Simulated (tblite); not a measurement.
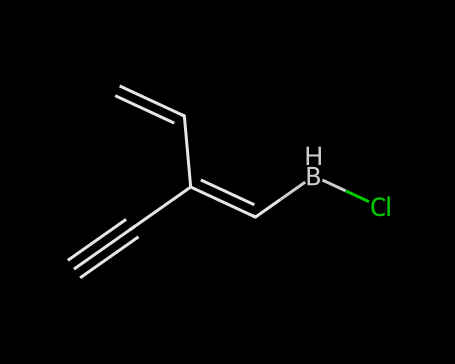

(Drawn from a calculation with tblite.)

A structural formula. Charge 0, doublet.

**Write the SMILES.**

[C]#C/C(C=C)=C/BCl

**Give the formula, hydrogens included.**

C6H5BCl.

Run time: the GFN2-xTB harmonic vibrations run behind this (13 atoms in its input) took 0.42 s of wall time on one thread of Arm Neoverse V1, with a peak memory of 0.18 GiB. The host was shared, so the time is rough.
